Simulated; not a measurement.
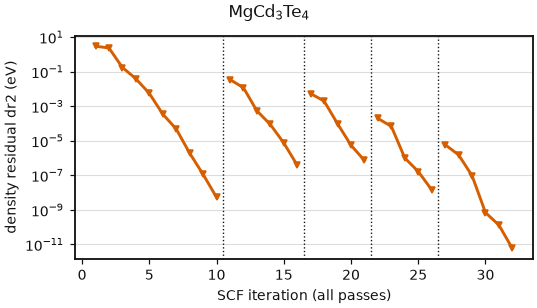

The plot shows the SCF iterations of a calculation: density residual dr2. Each stretch between dotted lines is the SCF of one geometry step of a relaxation. Pass 5 re-solves the same geometry on a plane-wave basis chosen afresh for the new cell.

MgCd3Te4 (8 atoms in the cell), run with an electronic-structure code.

```
crystal:
  lattice:
    - [-3.2953229, 3.2953229, 6.5904727]
    - [3.2953229, -3.2953229, 6.5904727]
    - [3.2953229, 3.2953229, -6.5904727]
  atoms:
    - { symbol: Mg, position: [0.0, 0.0, 0.0] }
    - { symbol: Cd, position: [0.75, 0.25, 0.5] }
    - { symbol: Cd, position: [0.5, 0.5, 0.0] }
    - { symbol: Cd, position: [0.25, 0.75, 0.5] }
    - { symbol: Te, position: [0.876602, 0.370641, 0.0] }
    - { symbol: Te, position: [0.629359, 0.629359, 0.505961] }
    - { symbol: Te, position: [0.370641, 0.876602, 0.0] }
    - { symbol: Te, position: [0.123398, 0.123398, 0.494039] }
basis:
  ecutwfc: 420
kpoints:
  mp_grid: { grid: [6, 6, 6] }
hamiltonian:
  xc: pbe
  hubbard: { sites: [{ species: Te, l: p, u_eff: 20.0 }] }
scf:
  occupations: { method: gaussian, width: 0.02 }
  max_iter: 60
output:
  forces: true
  eigenvalues: true
  stress: true
relax:
  adjacent_minimum: "off"
  f_tol: 0.01
  max_steps: 80
  cell: { stress_tol: 0.05 }
```

Command:
```bash
dft run input.yaml --threads 4 --pin off --max-ram 8192MiB --backend cpu --events-out ev --progress --plain --runs-dir out
```

**Did the calculation converge?**

The run converged; it took 32 iterations in all. There are 5 passes, of 10, 6, 5, 5 and 6 iterations. In pass 1, the residual falls at every step. The first pass is the longest because it starts from scratch; later ones start from the previous geometry's density. The relaxation met its thresholds.

**Is anything amiss with this input?**

The input holds a fault (an enormous or negative U). The SCF closed all the same, which doesn't make the results meaningful for the real system.

Cost: the run behind this (8 atoms in its input) took 1.7 min (wall time) on 4 threads of Intel Xeon Platinum 8375C (Ice Lake), with a peak memory of 1.4 GiB. The host was shared, and the program was a development build.
